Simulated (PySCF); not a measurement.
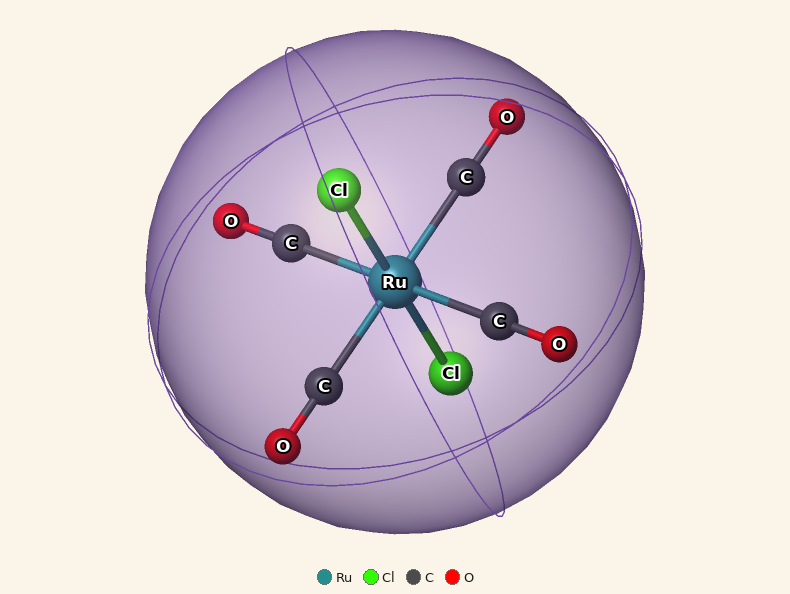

The ellipsoid shows the static dipole polarisability: its half-axes are proportional to the principal values. Charge 0, singlet. The geometry was computed by an optimisation with PBE0-D3(BJ)/def2-SVP. No frequency run is at hand to confirm it as a minimum. Computed with CAM-B3LYP/def2-SVPD, core potentials on Ru (PySCF 2.14.0).

How large and how anisotropic is the polarisability?

Answer. Principal values 119.6, 119.6, 124.3 bohr³; mean 121.2 bohr³ (17.95 Å³); anisotropy 4.7 bohr³, so the longest axis is 1.04 times the shortest.

The TDDFT CAM-B3LYP/def2-SVPD run behind this (11 atoms in its input) took 9.7 min on one thread of Intel Xeon at 2.7 GHz, with a peak memory of 1.8 GiB. The host was shared with other jobs, which can slow a run.
